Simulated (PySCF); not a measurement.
# singlet CH4N+ at 6 levels

Wanted: a comparison of 6 runs (HF/3-21G, B3LYP/6-31G*, B2PLYP/def2-TZVP, M06-L/def2-TZVP, r2SCAN/def2-TZVP, SCS-MP2/def2-TZVP) of singlet CH4N+. 

Program for the calculation: PySCF 2.14.0.

1 further run of the same task is left out (set aside as unsound or not needed). Runs told in other sessions of the task aren't counted.

## (1) The structure to begin with

CH4N+: 6 atoms, total charge +1, spin state singlet. As SMILES of the parent species, `[CH2]N`. The coordinates come from a PBE0-D4/def2-TZVP relaxation. This is one conformer, not always the lowest. That shape belongs to the parent species and isn't relaxed for this state.

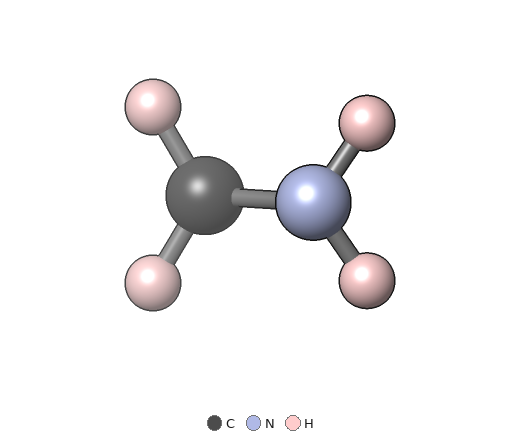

Viewed from a chosen angle; carbon dark grey, nitrogen light blue, hydrogen pink.

## (2) A single-point energy at HF/3-21G (run 1)

Input file geometry.xyz:

```xyz
6
CH4N
C     -0.319900    -0.571400    -0.195400
N      0.368400     0.544400     0.254100
H     -1.285500    -0.763000     0.252600
H      0.275200    -1.412900    -0.523600
H      1.200400     0.778600    -0.264400
H     -0.196500     1.360300     0.430400
```

Input file calc.py:

```python
from pyscf import gto

mol = gto.M(
    atom='geometry.xyz',
    basis='3-21g',
    verbose=3,
    charge=1,
    max_memory=1860,
)

myscf = mol.RHF()
myscf.conv_tol = 1e-10
myscf.kernel()
if not myscf.converged:
    myscf = myscf.newton().run(myscf.mo_coeff, myscf.mo_occ)

etot = myscf.e_tot
print(f'total energy: {etot:.8f} hartree')
```

Run with:

```
$ OMP_NUM_THREADS=1 python calc.py
```

The program printed:

```text
converged SCF energy = -93.8229585910341
total energy: -93.82295859 hartree
```

Run time: 0.81 s. Hardware: 1 thread of Arm Neoverse V1, shared host; peak memory 0.12 GiB.

## (3) The energy at B3LYP/6-31G(d) (spherical functions) (run 2)

Input file calc.py:

```python
from pyscf import gto, dft

mol = gto.Mole()
mol.atom = '''
C       -0.319900      -0.571400      -0.195400
N        0.368400       0.544400       0.254100
H       -1.285500      -0.763000       0.252600
H        0.275200      -1.412900      -0.523600
H        1.200400       0.778600      -0.264400
H       -0.196500       1.360300       0.430400
'''
mol.max_memory = 1860
mol.verbose = 3
mol.basis = '6-31g*'
mol.charge = 1
mol.build()

mf = dft.RKS(mol, xc='b3lyp')
mf.conv_tol = 1e-10
mf.grids.level = 5
mf.kernel()
if not mf.converged:
    mf = mf.newton().run(mf.mo_coeff, mf.mo_occ)

energy = mf.e_tot
print('E = %.10f Eh' % energy)
```

Run with:

```
$ OMP_NUM_THREADS=1 python calc.py
```

The program printed:

```text
converged SCF energy = -94.9428229985797
E = -94.9428229986 Eh
```

Run time: 4.2 s. Hardware: 1 thread of Arm Neoverse V1, shared host; peak memory 0.23 GiB.

## (4) The energy at B2PLYP/def2-TZVP (run 3)

Input file input.py:

```python
from pyscf import gto, dft, mp

system = gto.M(
    atom='''
C     -0.604523    -1.079790    -0.369252
N      0.696175     1.028767     0.480179
H     -2.429243    -1.441861     0.477345
H      0.520053    -2.669994    -0.989461
H      2.268427     1.471341    -0.499644
H     -0.371331     2.570594     0.813338
''',
    max_memory=1860,
    verbose=3,
    spin=0,
    unit='bohr',
    charge=1,
    basis='def2-tzvp',
)

myscf = dft.RKS(system, xc='0.53*HF + 0.47*B88, 0.73*LYP')
myscf.grids.level = 5
myscf.conv_tol = 1e-10
myscf.kernel()
if not myscf.converged:
    myscf = myscf.newton().run(myscf.mo_coeff, myscf.mo_occ)

pt = mp.MP2(myscf, frozen=2).run()
e_tot = myscf.e_tot + 0.27 * pt.e_corr
print('PT2 part  %.8f' % (0.27 * pt.e_corr))
print('E = %.10f Eh' % e_tot)
```

Run with:

```
$ OMP_NUM_THREADS=1 python input.py
```

The program printed:

```text
converged SCF energy = -94.7790330434842
E(RMP2) = -95.2144621582775  E_corr = -0.435429114793314
E(SCS-RMP2) = -95.2171546498822  E_corr = -0.438121606398033
PT2 part  -0.11756586
E = -94.8965989045 Eh
```

Wall time 9.9 s (1 thread of Arm Neoverse V1, shared host); peak memory 0.41 GiB.

Runs 4 to 5 aren't shown in full; the table further down has their settings and results.

## (5) A single-point energy at SCS-MP2/def2-TZVP (run 6)

Input file job.py:

```python
from pyscf import gto, scf, mp

system = gto.Mole()
system.atom = '''
C   -0.319900  -0.571400  -0.195400
N    0.368400   0.544400   0.254100
H   -1.285500  -0.763000   0.252600
H    0.275200  -1.412900  -0.523600
H    1.200400   0.778600  -0.264400
H   -0.196500   1.360300   0.430400
'''
system.charge = 1
system.spin = 0
system.verbose = 3
system.max_memory = 1860
system.basis = 'def2-tzvp'
system.build()

mf = scf.RHF(system)
mf.conv_tol = 1e-10
mf.kernel()
if not mf.converged:
    mf = mf.newton().run(mf.mo_coeff, mf.mo_occ)

pt = mp.MP2(mf, frozen=2).run()
e_tot = mf.e_tot + 1.2 * pt.e_corr_os + pt.e_corr_ss / 3
print(f'total energy: {e_tot:.8f} hartree')
```

Run with:

```
$ OMP_NUM_THREADS=1 python job.py
```

The program printed:

```text
converged SCF energy = -94.3878659454392
E(RMP2) = -94.7405248885865  E_corr = -0.352658943147306
E(SCS-RMP2) = -94.7433363339581  E_corr = -0.355470388518904
total energy: -94.74333633 hartree
```

Wall time 1.7 s (1 thread of Arm Neoverse V1, shared host); peak memory 0.18 GiB.

## (6) All runs side by side

| run | level | integration grid | frozen core orbitals | energy (Eh) | HOMO energy (eV) | LUMO energy (eV) | HOMO–LUMO gap (eV) | wall time |
| --- | --- | --- | --- | --- | --- | --- | --- | --- |
| 1 | HF/3-21G | – | – | -93.822959 | -20.73 | -5.25 | 15.47 | 0.81 s |
| 2 | B3LYP/6-31G* (spherical functions) | 5 | – | -94.942823 | -17.43 | -9.94 | 7.49 | 4.2 s |
| 3 | B2PLYP/def2-TZVP | 5 | 2 | -94.896599 | -18.81 | -8.12 | 10.69 | 9.9 s |
| 4 | M06-L/def2-TZVP | 5 | – | -94.962860 | -16.65 | -10.75 | 5.90 | 21 s |
| 5 | r2SCAN/def2-TZVP | 5 | – | -94.920243 | -16.71 | -10.73 | 5.98 | 19 s |
| 6 | SCS-MP2/def2-TZVP | – | 2 | -94.743336 | -20.69 | -5.36 | 15.33 | 1.7 s |

## (7) What came out

| quantity | value |
| --- | --- |
| run 6: total energy | -94.74334 Eh |
| run 6: HOMO energy (Hartree–Fock orbitals) | -20.69 eV |
| run 6: LUMO energy (Hartree–Fock orbitals) | -5.36 eV |
| run 6: HOMO–LUMO gap (Hartree–Fock orbitals) | 15.33 eV |
| run 6: correlation energy (2 core orbitals frozen) | -355.5 mEh |

Over runs 1, 2, 3, 4, 5 the HOMO–LUMO gap runs from 5.90 eV (M06-L/def2-TZVP) to 15.47 eV (HF/3-21G). The two ends differ in method and basis. Totals of different functionals can't be ranked against each other. All runs together took 57 s, the longest 21 s.
